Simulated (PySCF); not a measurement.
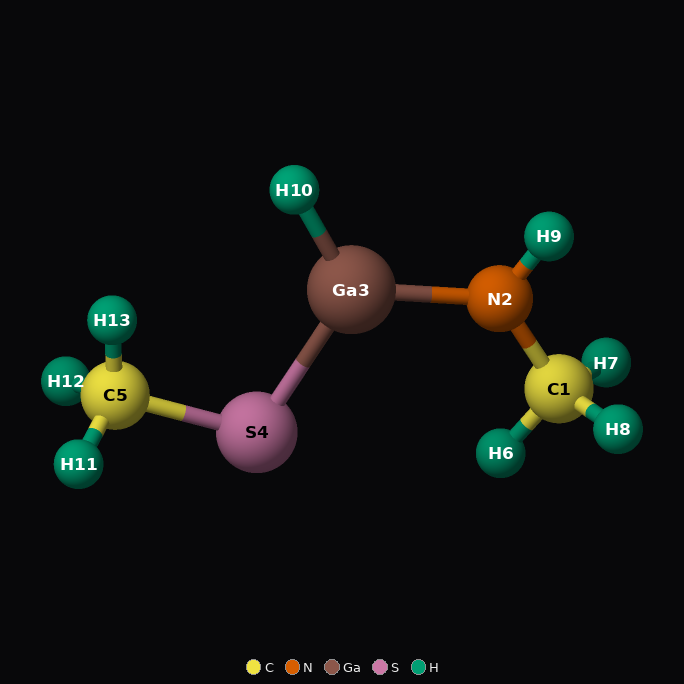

The computed structure is the end point of a PBE0-D3(BJ)/def2-SVP optimisation. No frequency run is at hand to confirm it as a minimum. Level of theory: delta-SCF UKS SCAN, pcX-2 on the ionised atom, pcseg-1 elsewhere, non-relativistic (PySCF 2.14.0).

Give the core-electron binding energies (to vacuum; p and d levels without spin–orbit splitting) of C1 1s, N2 1s, S4 1s, S4 2p, C5 1s.

```
atom  level  binding energy (eV)
  C1     1s                291.3
  N2     1s                403.8
  S4     1s               2468.5
  S4     2p                168.8
  C5     1s                291.1
```

Cost: the PySCF run behind this (13 atoms in its input) took 21 s (wall time) on one thread of Intel Xeon 6975P-C, with a peak memory of 0.56 GiB. The host was shared with other jobs.
